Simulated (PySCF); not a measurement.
## Electronic structure of C7H8O3S (methyl benzenesulfonate) in real space

```xyz
19

C     2.5465    1.2159   -0.1065
O     2.3910   -0.1744    0.0698
S     1.4046   -0.9279   -0.9685
O     1.5222   -0.3018   -2.2513
O     1.6808   -2.3180   -0.8339
C    -0.1877   -0.5520   -0.2594
C    -0.6104   -1.2847    0.8305
C    -1.8260   -0.9732    1.4176
C    -2.5928    0.0638    0.9069
C    -2.1542    0.7908   -0.1890
C    -0.9380    0.4823   -0.7788
H     2.5372    1.4501   -1.1731
H     1.7389    1.7555    0.3976
H     3.5052    1.4922    0.3305
H     0.0140   -2.0871    1.1889
H    -2.1755   -1.5366    2.2693
H    -3.5407    0.3048    1.3647
H    -2.7579    1.5941   -0.5831
H    -0.5669    1.0156   -1.6396
```

Geometry: GFN2-xTB.

The calculation used PySCF, PBE0/pcSseg-1, SCF density, in a chloroform solvent model, non-relativistic.

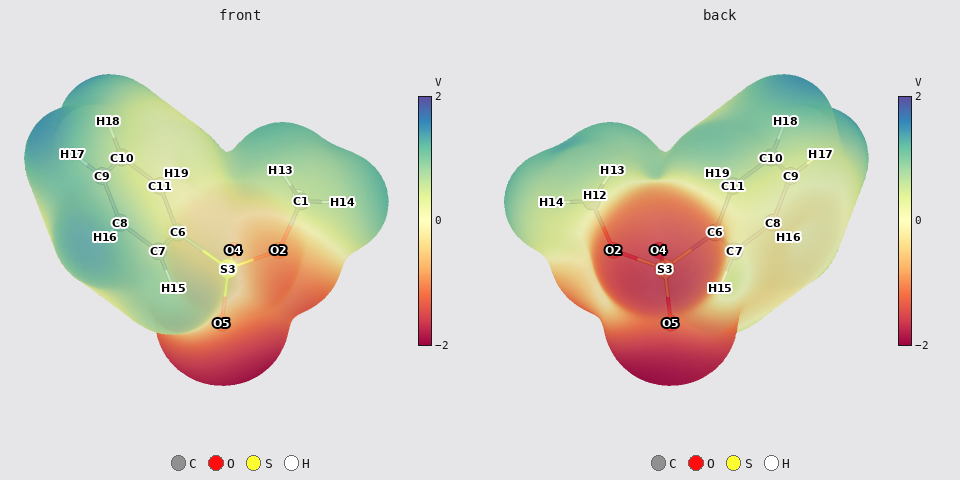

Figure 1. The molecular electrostatic potential painted on the density surface at 0.002 e/bohr³, seen from the front and from behind; red is negative and blue positive.

**Describe the electrostatic potential map.**

The most negative region (about −1.9 V) lies over O5, the most positive (about +1.5 V) over H17 and H18. O5 is a likely acceptor of a hydrogen bond.

**What dipole moment does the calculation give?**

Its dipole moment is 6.31 D.

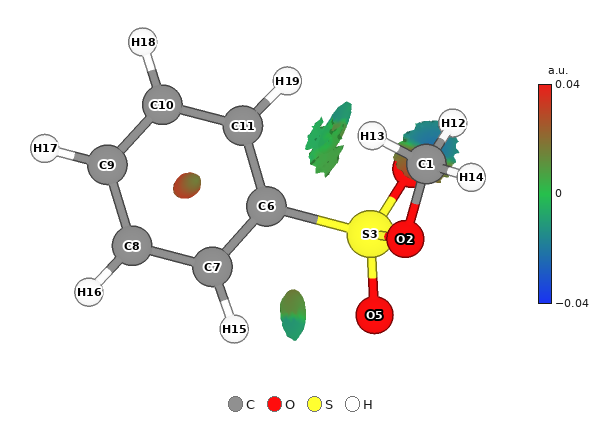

Figure 2. Non-covalent interaction (NCI) plot: the surface where the reduced density gradient is 0.6, for densities under 0.05 a.u., coloured by sign(λ₂)ρ; seen across its widest extent.

**Identify the weak interactions.**

- Between H19 and C11 on one side and O4 and S3 on the other: a weak contact, attractive (blue-green) on one side and crowded (olive to red) on the other
- H12···O4 (2.3 Å): a weak contact, attractive (blue-green) on one side and crowded (olive to red) on the other
- Between H13 and C1 on one side and C6 and C11 on the other: a weak contact (green)
- Near H15, O5 and C7: mostly steric crowding (olive to red)
- Inside the ring or cage of C6, C7, C8, C9, C10 and C11: steric crowding (red)

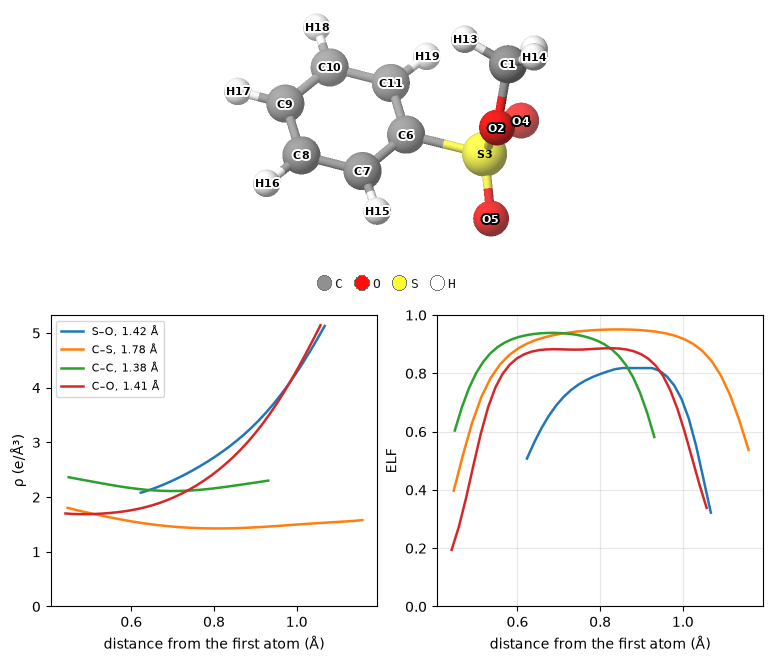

Figure 3. Total electron density and electron localisation function along straight lines between neighbouring atoms. The curves leave out the atomic cores. The structure is drawn too.

**Compare the contacts.**

S–O (1.42 Å): ρ at the midpoint is about 2.3 e/Å³; the ELF peaks at about 0.80 between the atoms (a polar covalent bond).
C–S (1.78 Å): ρ is about 1.4 e/Å³ halfway; the ELF peaks at about 0.95 between the atoms; a covalent bond.
C–C (1.38 Å): the density is about 2.1 e/Å³ at the midpoint; the ELF peaks at about 0.95 between the atoms; a covalent bond.
C–O (1.41 Å): ρ is about 2 e/Å³ halfway, with its minimum of 1.7 e/Å³ about 0.5 Å from C; the ELF peaks at about 0.90 between the atoms; a shared but strongly polarised pair.

The PBE0/pcSseg-1 NMR shielding run behind this (19 atoms in its input) took 65 s (wall time) on one thread of Intel Xeon at 2.6 GHz, with a peak memory of 1.2 GiB. The host was shared with other jobs.
